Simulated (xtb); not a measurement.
**Calculation of the molecule and its ions of Si$_{2}$H$_{6}$O$_{3}$**

System: Si$_{2}$H$_{6}$O$_{3}$, SMILES O[Si](O)(O)[SiH3].
Method: GFN2-xTB (xtb 6.7.1).

The geometry was optimised with GFN2-xTB.

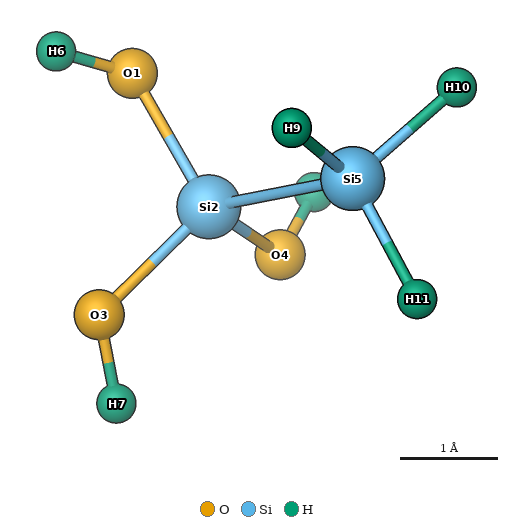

Fig. 1: The input geometry (ball-and-stick view, seen at a tilt; atoms are numbered from 1 in the order of the input). Bond lengths as drawn: H–O 0.95 Å, H–Si 1.47 Å, O–Si 1.63 Å and Si–Si 2.29 Å.

## Key numbers

- outcome: converged
- electrons treated: 32
- total energy: −18.851104 hartree
- dispersion energy: −0.006846 hartree
- basis functions: 38
- hardware: 1 thread of Intel Xeon @ 2.90GHz (Ice Lake), 64 GiB of memory available, shared host
- peak memory: 0.069 GiB

## Input file (in.coord)
```
$coord angs
    -1.7404500     0.1190400     0.8626700  O
    -0.1552700    -0.1544000     0.5826200  Si
     0.6786400     0.7106600     1.6882100  O
     0.1182900    -1.7307500     0.9064800  O
     0.4421900     0.3939800    -1.5593700  Si
    -2.0239300     0.9855900     1.1360700  H
     1.5268300     0.3960800     1.9846000  H
    -0.5552800    -2.3725800     0.7044200  H
     0.1304800     1.7895700    -1.9003600  H
    -0.2371400    -0.4264400    -2.5724100  H
     1.8811400     0.2324500    -1.8122400  H
$end
```

Run as:
```bash
xtb --gfn 2 --chrg 0 --norestart --wbo --vea -- in.coord > out.txt
```

## Output
```
* xtb version 6.7.1
   ID    Z sym.   atoms
    1    8 O      1, 3, 4
    2   14 Si     2, 5
    3    1 H      6-11

           -------------------------------------------------
          |                Calculation Setup                |
           -------------------------------------------------

          program call               : xtb --gfn 2 --chrg 0 --norestart --wbo --vea -- in.coord
          coordinate file            : in.coord
          omp threads                :                     1

           -------------------------------------------------
          |                 G F N 2 - x T B                 |
           -------------------------------------------------

      * Hamiltonian:
        H0-scaling (s, p, d)           1.850000    2.230000    2.230000
        zeta-weighting                 0.500000
      * Dispersion:
        s8                             2.700000
        a1                             0.520000
        a2                             5.000000
        s9                             5.000000
      * Repulsion:
        kExp                           1.500000    1.000000
        rExp                           1.000000
      * Coulomb:
        alpha                          2.000000
        third order                    shell-resolved
        anisotropic                    true
        a3                             3.000000
        a5                             4.000000
        cn-shift                       1.200000
        cn-exp                         4.000000
        max-rad                        5.000000

          ...................................................
          :                      SETUP                      :
          :.................................................:
          :  # basis functions                  38          :
          :  # atomic orbitals                  36          :
          :  # shells                           18          :
          :  # electrons                        32          :
          :  max. iterations                   250          :
          :  Hamiltonian                  GFN2-xTB          :
          :  restarted?                      false          :
          :  GBSA solvation                  false          :
          :  PC potential                    false          :
          :  electronic temp.          300.0000000     K    :
          :  accuracy                    1.0000000          :
          :  -> integral cutoff          0.2500000E+02      :
          :  -> integral neglect         0.1000000E-07      :
          :  -> SCF convergence          0.1000000E-05 Eh   :
          :  -> wf. convergence          0.1000000E-03 e    :
          :  Broyden damping             0.4000000          :
          :  net charge                          0          :
          :  unpaired electrons                  0          :
          ...................................................

 iter      E             dE          RMSdq      gap      omega  full diag
   1    -18.9284732 -0.189285E+02  0.682E+00    5.13       0.0  T
   2    -18.9741789 -0.457056E-01  0.351E+00    4.67       1.0  T
   3    -18.9775781 -0.339923E-02  0.142E+00    4.84       1.0  T
   4    -18.9775669  0.111748E-04  0.688E-01    4.87       1.0  T
   5    -18.9758478  0.171914E-02  0.473E-01    4.80       1.0  T
   6    -18.9778025 -0.195471E-02  0.144E-01    4.84       1.0  T
   7    -18.9777710  0.315375E-04  0.101E-01    4.84       1.0  T
   8    -18.9778267 -0.557789E-04  0.302E-02    4.83       1.0  T
   9    -18.9778270 -0.313476E-06  0.741E-03    4.83       4.1  T
  10    -18.9778274 -0.308166E-06  0.217E-03    4.83      13.9  T
  11    -18.9778274 -0.122185E-07  0.389E-04    4.83      77.6  T
  12    -18.9778274 -0.713385E-11  0.152E-04    4.83     198.2  T

   *** convergence criteria satisfied after 12 iterations ***

         #    Occupation            Energy/Eh            Energy/eV
      -------------------------------------------------------------
         1        2.0000           -0.8024017             -21.8345
       ...           ...                  ...                  ...
        10        2.0000           -0.4808565             -13.0848
        11        2.0000           -0.4807126             -13.0809
        12        2.0000           -0.4555789             -12.3969
        13        2.0000           -0.4552691             -12.3885
        14        2.0000           -0.4201485             -11.4328
        15        2.0000           -0.4201363             -11.4325
        16        2.0000           -0.3643440              -9.9143 (HOMO)
        17                         -0.1867950              -5.0830 (LUMO)
        18                         -0.1867400              -5.0815
        19                         -0.1596575              -4.3445
        20                         -0.1181772              -3.2158
        21                         -0.1179755              -3.2103
       ...                                ...                  ...
        36                          0.8361677              22.7533
      -------------------------------------------------------------
                  HL-Gap            0.1775490 Eh            4.8314 eV
             Fermi-level           -0.2755695 Eh           -7.4986 eV

 SCC (total)                   0 d,  0 h,  0 min,  0.010 sec
 SCC setup                      ...        0 min,  0.000 sec (  0.976%)
 Dispersion                     ...        0 min,  0.000 sec (  0.556%)
 classical contributions        ...        0 min,  0.000 sec (  0.222%)
 integral evaluation            ...        0 min,  0.001 sec ( 13.618%)
 iterations                     ...        0 min,  0.006 sec ( 58.797%)
 molecular gradient             ...        0 min,  0.002 sec ( 24.678%)
 printout                       ...        0 min,  0.000 sec (  1.018%)

         :::::::::::::::::::::::::::::::::::::::::::::::::::::
         ::                     SUMMARY                     ::
         :::::::::::::::::::::::::::::::::::::::::::::::::::::
         :: total energy             -18.851104171789 Eh    ::
         :: gradient norm              0.000929378834 Eh/a0 ::
         :: HOMO-LUMO gap              4.831353554776 eV    ::
         ::.................................................::
         :: SCC energy               -18.977812694162 Eh    ::
         :: -> isotropic ES            0.097705421702 Eh    ::
         :: -> anisotropic ES         -0.001319352242 Eh    ::
         :: -> anisotropic XC          0.000939026546 Eh    ::
         :: -> dispersion             -0.006845648165 Eh    ::
         :: repulsion energy           0.126708522374 Eh    ::
         :: add. restraining           0.000000000000 Eh    ::
         :: total charge              -0.000000000000 e     ::
         :::::::::::::::::::::::::::::::::::::::::::::::::::::

           -------------------------------------------------
          |        vertical delta SCC EA calculation        |
           -------------------------------------------------

 iter      E             dE          RMSdq      gap      omega  full diag
   1    -18.9820783 -0.189821E+02  0.334E+00    0.00       0.0  T
   2    -19.0099200 -0.278417E-01  0.362E+00    0.01       1.0  T
   3    -19.0395705 -0.296505E-01  0.229E+00    0.00       1.0  T
   4    -18.9922030  0.473675E-01  0.219E+00    0.01       1.0  T
   5    -19.0409535 -0.487505E-01  0.468E-01    0.01       1.0  T
   6    -19.0409927 -0.391890E-04  0.440E-01    0.02       1.0  T
   7    -19.0409807  0.120469E-04  0.433E-01    0.02       1.0  T
   8    -19.0409599  0.207560E-04  0.281E-01    0.01       1.0  T
   9    -19.0409892 -0.292347E-04  0.864E-02    0.00       1.0  T
  10    -19.0409928 -0.359535E-05  0.288E-02    0.00       1.0  T
  11    -19.0409945 -0.175575E-05  0.199E-02    0.00       1.5  T
  12    -19.0409945  0.433348E-07  0.202E-02    0.00       1.5  T
  13    -19.0409944  0.916954E-07  0.156E-02    0.00       1.9  T
  14    -19.0409947 -0.303627E-06  0.579E-03    0.00       5.2  T
  15    -19.0409947  0.303734E-08  0.161E-03    0.00      18.7  T
  16    -19.0409947  0.279460E-09  0.467E-04    0.00      64.5  T
  17    -19.0409947 -0.416513E-09  0.323E-04    0.00      93.3  T
     SCC iter.                  ...        0 min,  0.006 sec
     gradient                   ...        0 min,  0.003 sec
------------------------------------------------------------------------
empirical EA shift (eV):    4.8455
delta SCC EA (eV):   -3.1266
------------------------------------------------------------------------
           -------------------------------------------------
          |                Property Printout                |
           -------------------------------------------------

    * Orbital Energies and Occupations

         #    Occupation            Energy/Eh            Energy/eV
      -------------------------------------------------------------
         1        2.0000           -0.5881541             -16.0045
       ...           ...                  ...                  ...
         5        2.0000           -0.4136310             -11.2555
         6        2.0000           -0.3814986             -10.3811
         7        2.0000           -0.3812638             -10.3747
         8        2.0000           -0.3231574              -8.7936
         9        2.0000           -0.2967708              -8.0755
        10        2.0000           -0.2924201              -7.9572
        11        2.0000           -0.2923824              -7.9561
        12        2.0000           -0.2703213              -7.3558
        13        2.0000           -0.2699254              -7.3450
        14        2.0000           -0.1983225              -5.3966
        15        2.0000           -0.1982155              -5.3937
        16        2.0000           -0.1400395              -3.8107
        17        0.5181            0.0588406               1.6011 (HOMO)
        18        0.4819            0.0589784               1.6049 (LUMO)
        19                          0.0912021               2.4817
        20                          0.1211374               3.2963
        21                          0.1214373               3.3045
        22                          0.1899721               5.1694
        23                          0.2044593               5.5636
        24                          0.2044885               5.5644
        25                          0.2604639               7.0876
        26                          0.3311480               9.0110
        27                          0.3318377               9.0298
        28                          0.4145248              11.2798
       ...                                ...                  ...
        36                          1.0568539              28.7585
      -------------------------------------------------------------
                  HL-Gap            0.0001378 Eh            0.0037 eV
             Fermi-level            0.0091550 Eh            0.2491 eV

     #   Z          covCN         q      C6AA      α(0)
     1   8 O        1.576    -0.555    24.168     6.634
     2  14 Si       3.271     0.480   125.908    23.016
     3   8 O        1.576    -0.555    24.157     6.632
     4   8 O        1.576    -0.555    24.168     6.634
     5  14 Si       3.699     0.149   106.325    19.749
     6   1 H        0.810     0.246     0.907     1.496
     7   1 H        0.810     0.246     0.906     1.495
     8   1 H        0.811     0.246     0.906     1.495
     9   1 H        0.916    -0.235    13.833     5.817
    10   1 H        0.916    -0.234    13.746     5.799
    11   1 H        0.916    -0.234    13.808     5.812

 Mol. C6AA /au·bohr⁶  :       2457.340678
 Mol. C8AA /au·bohr⁸  :      85830.946189
 Mol. α(0) /au        :         84.576814

Wiberg/Mayer (AO) data.
largest (>0.10) Wiberg bond orders for each atom

 ---------------------------------------------------------------------------
     #   Z sym  total        # sym  WBO       # sym  WBO       # sym  WBO
 ---------------------------------------------------------------------------
     1   8 O    2.026 --     2 Si   1.003     6 H    0.924
     2  14 Si   4.040 --     3 O    1.003     1 O    1.003     4 O    1.003
                             5 Si   0.946
     3   8 O    2.027 --     2 Si   1.003     7 H    0.924
     4   8 O    2.026 --     2 Si   1.003     8 H    0.924
     5  14 Si   3.582 --     2 Si   0.946    11 H    0.846     9 H    0.846
                            10 H    0.846
     6   1 H    0.935 --     1 O    0.924
     7   1 H    0.935 --     3 O    0.924
     8   1 H    0.935 --     4 O    0.924
     9   1 H    0.924 --     5 Si   0.846
    10   1 H    0.924 --     5 Si   0.846
    11   1 H    0.924 --     5 Si   0.846
 ---------------------------------------------------------------------------

Topologies differ in total number of bonds
Writing topology from bond orders to xtbtopo.mol

molecular dipole:
                 x           y           z       tot (Debye)
 q only:       -0.301      -0.253       1.024
   full:       -0.500      -0.437       1.708       4.658
molecular quadrupole (traceless):
                xx          xy          yy          xz          yz          zz
 q only:        4.556      -1.069       4.739       4.236       3.809      -9.294
  q+dip:        4.046      -0.966       4.206       3.822       3.408      -8.252
   full:        4.356      -1.079       4.519       4.069       3.615      -8.875

           -------------------------------------------------
          | TOTAL ENERGY              -18.914271482819 Eh   |
          | GRADIENT NORM               0.120004661186 Eh/α |
          | HOMO-LUMO GAP               0.003749871632 eV   |
           -------------------------------------------------

------------------------------------------------------------------------
------------------------------------------------------------------------
 total:
 *  cpu-time:     0 d,  0 h,  0 min,  0.032 sec
 * ratio c/w:     1.000 speedup
 SCF:
 *  cpu-time:     0 d,  0 h,  0 min,  0.020 sec
 * ratio c/w:     1.000 speedup
```

## Standard error
```
normal termination of xtb
```
